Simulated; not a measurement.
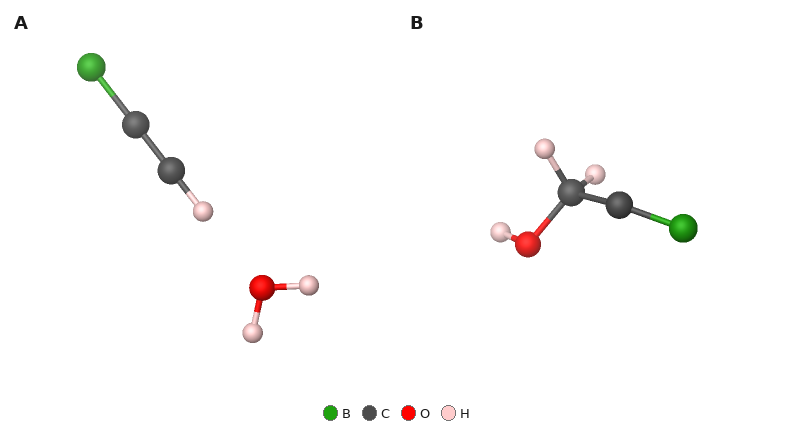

2 stationary structures of one formula. Geometries: PBE0-D4/def2-TZVP. Electronic energies: B3LYP-D4/def2-TZVPP, without zero-point energy. No frequency run is at hand to confirm each as a minimum. Each is one conformer, not always the lowest.

Question: Which is lowest in energy, and by how much?

Answer: A is lowest; B lies 45.1 kcal/mol above it (C1).

Time and hardware: of two timed runs behind this (B3LYP-D4/def2-TZVPP; inputs of 7 atoms), the shorter took 2.1 s of wall time and the longer 3 s, on 2 threads of Arm Neoverse V1. The hosts were shared, and the program was a development build.
